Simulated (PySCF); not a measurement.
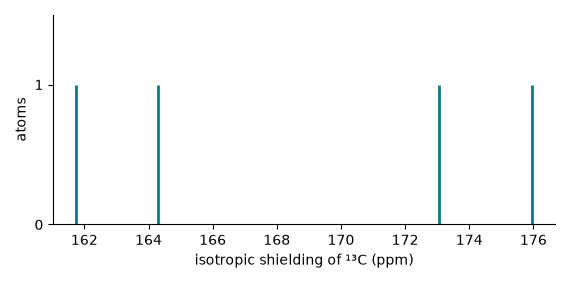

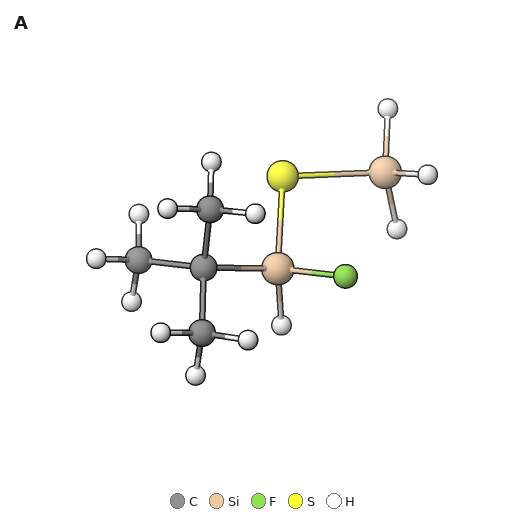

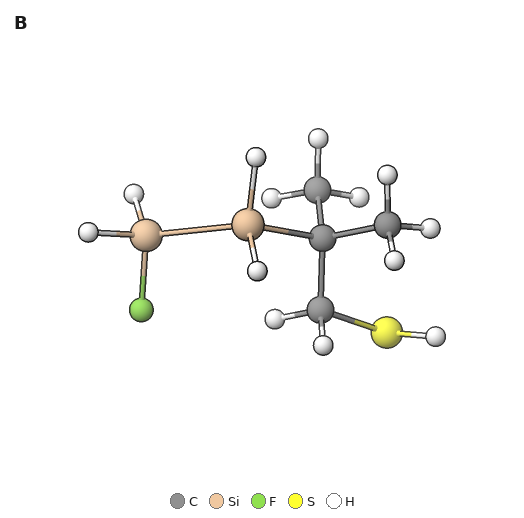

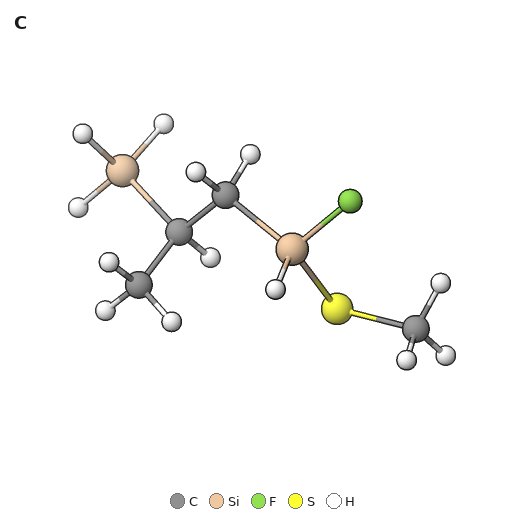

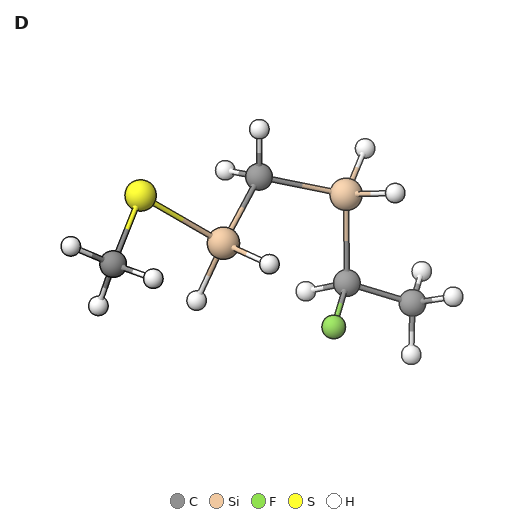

The sticks are computed shieldings of one of the molecules, for one fixed geometry (GFN2-xTB) with near-equal lines merged to their mean. Low shielding means a high chemical shift. Method: GIAO PBE0/pcSseg-1 NMR shielding, non-relativistic, gas phase (PySCF 2.14.0).

Match the spectrum to a structure.

C, `CS[Si@@H](F)C[C@@H](C)[SiH3]`. Its 4 C atoms give lines at 161.7, 164.3, 173.1, 176.0 ppm.

The geometry is semi-empirical. Around Si such bond lengths and angles can be off by a tenth of an ångström or more and by several degrees, and values that hang on the shape move with them.

Run times: 4 timed runs behind this (PBE0/pcSseg-1 NMR shielding; inputs of 21 atoms) took 2 to 2.7 min of wall time each, on one thread of Intel Xeon at 2.5 GHz. The hosts were shared with other jobs.
